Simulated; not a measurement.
# The crystal structure of KCaI₃

KCaI₃, cubic, space group Pm3̄m (No. 221), with a = 6.054 Å. Cell and atoms were relaxed with PBEsol.

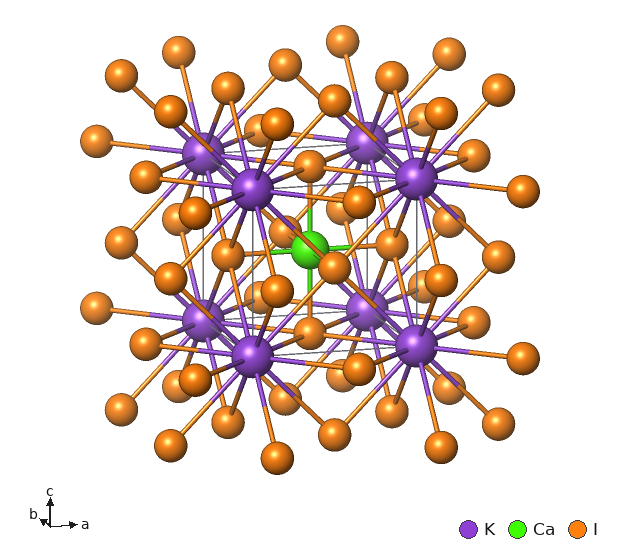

Thin lines mark the conventional cell. Atoms beyond the cell are drawn where they complete the neighbours of those inside.

## Questions

1. How many I atoms surround each K, and how are they arranged?
2. By how many I atoms is Ca surrounded, and in which shape?

## Answers

1. Twelve I, at the corners of a regular cuboctahedron, 4.28 Å away.
2. Six I, at the corners of a regular octahedron, 3.03 Å away.

The structure was constructed for the calculation and doesn't come from an experiment.

Cost of the run (cell relaxation, PBEsol, KCaI3, 5 atoms, k-mesh 4×4×4, cutoff 420 eV): 1.4 s of wall time on 4 threads of AMD EPYC 9R45 (Zen 5), shared host.
